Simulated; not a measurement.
**ClH₄PSi···H₂O: density, localisation and related maps**

Input

```
crystal:
  periodic: [false, false, false]
  atoms:
    - { symbol: Si, position_ang: [0.0, 0.0, 0.0] }
    - { symbol: O, position_ang: [0.0, 0.0, 2.03] }
    - { symbol: H, position_ang: [-0.9095, -0.2814, 2.3671] }
    - { symbol: H, position_ang: [1.3768, 0.0, -0.4862] }
    - { symbol: H, position_ang: [-0.6877, 1.1914, -0.4862] }
    - { symbol: Cl, position_ang: [-1.0032, -1.7381, -0.7093] }
    - { symbol: P, position_ang: [0.9228, -2.165, 0.782] }
    - { symbol: H, position_ang: [0.0303, -3.2136, 0.4353] }
    - { symbol: H, position_ang: [2.1821, -2.3934, 0.1669] }
    - { symbol: H, position_ang: [0.4794, -1.1248, 1.8891] }
basis:
  gaussian: { orbitals: def2-SVP }
hamiltonian:
  xc: hf
relax:
  f_tol: 0.15
  max_steps: 25
  restrain:
    - { distance: [0, 6], at: 2.18, k: 30.0 }
    - { distance: [9, 1], at: 1.01, k: 30.0 }
    - { distance: [0, 1], at: 2.88, k: 30.0 }
    - { distance: [9, 6], at: 2.62, k: 30.0 }
output:
  orbitals: {}
```

Launched as:

```sh
dft run input.yaml --threads 2 --pin off --max-ram 3072MiB --backend cpu --events-out ev --progress --plain --runs-dir out
```

The fields are those of the run's last geometry, not of the input's.

Not at a stationary point (largest force 1.3 eV/Å).

Level of theory: RHF/def2-SVP.

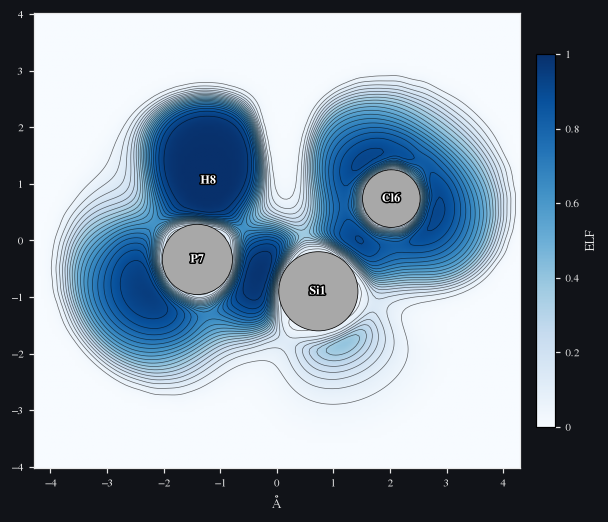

Figure 1. ELF on the plane of atoms Si1, P7 and H8. Grey discs cover the atomic cores.

Interpret the plot.

The section cuts through Si, Cl, P and H sites. Si–Cl (2.09 Å): the ELF peaks at about 0.90 between the atoms (a shared but strongly polarised pair). Si–P (2.21 Å): the ELF peaks at about 1 between the atoms, as expected for localised, covalent bonding. P–H (1.41 Å): the ELF climbs to about 1 towards the hydrogen, as it does in any bond to H. The ELF also peaks beside P7 and Cl6, away from the bonds: lone-pair regions.

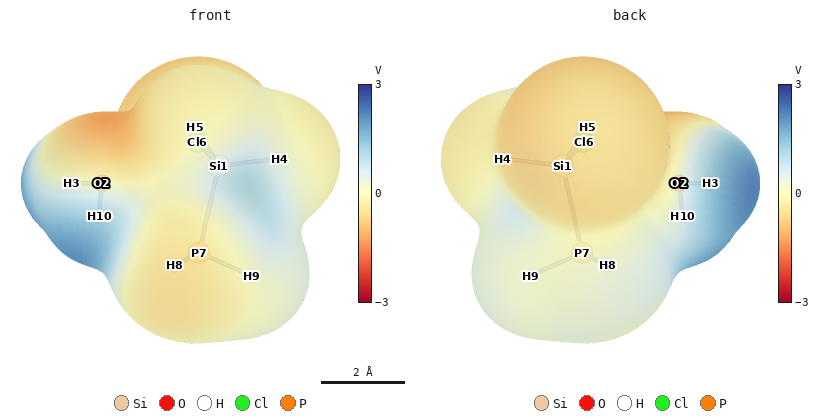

Figure 2. The molecular electrostatic potential painted on the density surface at 0.001 e/bohr³, seen from the front and from behind; the colour scale runs from red (negative) to blue (positive).

Describe the electrostatic potential map.

The most negative region (about −1.2 V) lies over O2, the most positive (about +2.2 V) over H3. O2 is a likely acceptor of a hydrogen bond.

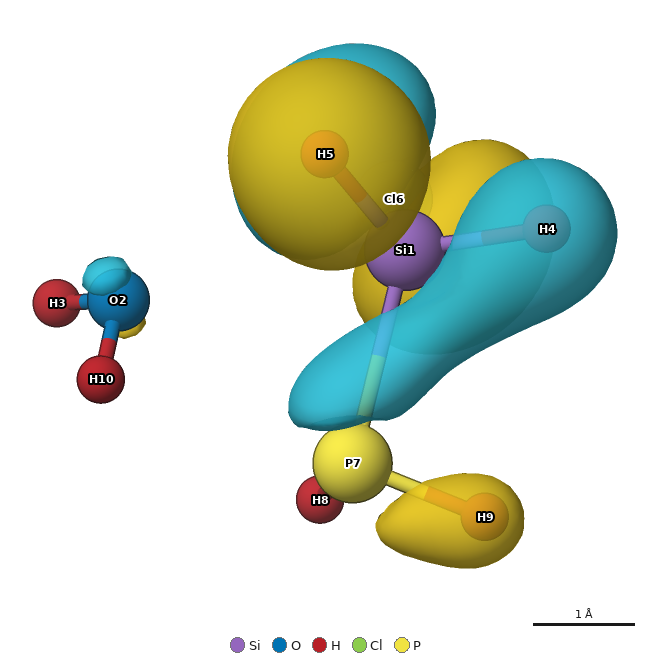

Figure 3. The HOMO−1 at ±0.1 Å⁻³ᐟ² (yellow and cyan are the two phases), seen across its widest extent.

Describe this orbital and give its energy.

By Hirshfeld shares it lies mainly on Cl6 (about 55 %), Si1 (about 15 %) and H5 (about 15 %). Its energy is −11.74 eV.

The run behind this (10 atoms in its input) took 26 s of wall time on 2 threads of Arm Neoverse V2, with a peak memory of 0.2 GiB. The host was shared, and the program was a development build.
